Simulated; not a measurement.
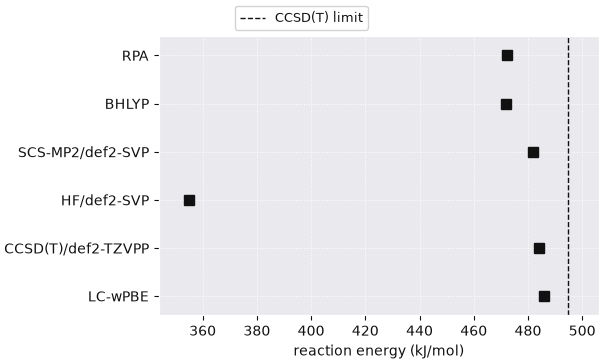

Electronic reaction energy of CH₅BGeO (C[B]1[O][GeH2]1) → BGeH₃O ([BH]1[O][GeH2]1) + CH₂ ([CH2]) [triplet] (SMILES in brackets) at several levels (functionals in def2-TZVPP unless a basis is named), isolated molecules at PBE0-D4 triple-zeta geometries, minima by their frequencies, no zero-point or thermal terms. The line is frozen-core CCSD(T) at the basis limit (MP2 extrapolated from triple and quadruple zeta, plus CCSD(T) less MP2 in a smaller set). RPA holds a correlation term that converges slowly with the basis, so part of the distance to the limit is basis error. The distance of SCS-MP2/def2-SVP, HF/def2-SVP and CCSD(T)/def2-TZVPP to the limit includes basis error. The limit lies 11.0 kJ/mol from CCSD(T)/def2-TZVPP, so the line itself is uncertain by a part of that.

What range do the values span, the line included?

From 355.0 kJ/mol (HF/def2-SVP) to 494.9 kJ/mol (CCSD(T) limit).

Give the values.

```tsv
level	kJ/mol	less CCSD(T) limit
RPA	472.1	−22.7
BHLYP	471.8	−23.1
SCS-MP2/def2-SVP	482.0	−12.9
HF/def2-SVP	355.0	−139.9
CCSD(T)/def2-TZVPP	483.9	−11.0
LC-wPBE	485.9	−9.0
CCSD(T) limit	494.9	0.0
```

Note: no scalar relativity up to krypton; outer-core shells are correlated without core-valence functions, which makes the correlated values less sure; other spin states of the triplet species weren't compared here.
